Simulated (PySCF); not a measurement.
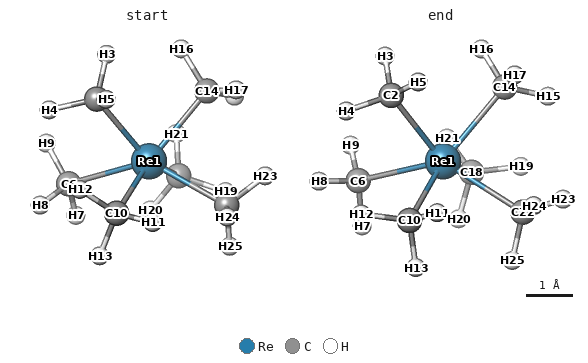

The structure of C$_{6}$H$_{18}$Re (charge +1) before (left) and after (right) a relaxation, at one scale.

A ball-and-stick model, seen at a tilt.

The calculation used RKS PBE, Re def2-SVP with ECP60, C def2-SVP, H def2-SVP; non-relativistic Hamiltonian with scalar-relativistic core potentials; density fitting (PySCF 2.14.0).

The input:
```
mol = gto.M(atom='''
Re     0.00000    -0.00000     0.00000
C      1.51309     0.00000     1.32920
H      2.37339     0.51382     0.90030
H      1.19862     0.51384     2.23760
H      1.78602    -1.02769     1.56900
C     -0.75655     1.31038     1.32920
H     -1.63167     1.79850     0.90030
H     -1.04431     0.78112     2.23760
H     -0.00300     2.06058     1.56900
C     -0.75655    -1.31038     1.32920
H     -0.74171    -2.31232     0.90030
H     -0.15431    -1.29495     2.23760
H     -1.78302    -1.03289     1.56900
C      1.51309    -0.00000    -1.32920
H      1.19862     0.51384    -2.23760
H      2.37339     0.51382    -0.90030
H      1.78602    -1.02769    -1.56900
C     -0.75655     1.31038    -1.32920
H     -1.04431     0.78112    -2.23760
H     -1.63167     1.79850    -0.90030
H     -0.00300     2.06058    -1.56900
C     -0.75655    -1.31038    -1.32920
H     -0.15431    -1.29495    -2.23760
H     -0.74171    -2.31232    -0.90030
H     -1.78302    -1.03289    -1.56900''',
    basis={'Re': 'def2-SVP', 'C': 'def2-SVP', 'H': 'def2-SVP'},
    ecp={'Re': 'def2-SVP'},
    charge=1, spin=0)
mf = dft.RKS(mol, xc='PBE')
mf.grids.atom_grid = (50, 194)  # f atoms: at least (60, 302), unpruned
mf = mf.density_fit()  # Re def2-universal-JKFIT, C def2-universal-JKFIT, H def2-universal-JKFIT
mf.conv_tol = 1e-08; mf.max_cycle = 55
mf.kernel(dm0)
# quasi-Newton relaxation in Cartesian coordinates to a largest gradient under 0.00045 Eh/bohr, steps kept in the point group
```

Run as
```bash
OMP_NUM_THREADS=4 python run.py
```

> Summarise the run.

The energy falls by 185.5 kJ/mol in 16 geometry steps. The largest force component goes from 1.5 to 0.008 eV/Å. The largest moves after the best rigid fit, 0.65 Å, are those of H4, H8, H12, H15, H19 and H23. By element the largest moves are H 0.65 Å, C 0.16 Å. Re stays in place. Some distances before and after: Re1–C10 2.014 → 2.130 Å, C10–H11 1.090 → 1.110 Å. Bond angles that change, for instance: Re1–C2–H4 109.5° → 114.9°, C2–Re1–C14 82.6° → 80.0°, Re1–C2–H3 109.5° → 107.3°. Among other motions, groups turn about Re1–C6 by about 30°, Re1–C18 by about 30°, Re1–C22 by about 30°.

Timing: the PySCF run behind this (25 atoms in its input) took 3.5 min on 4 threads of Arm Neoverse V2. The host was shared with other jobs.
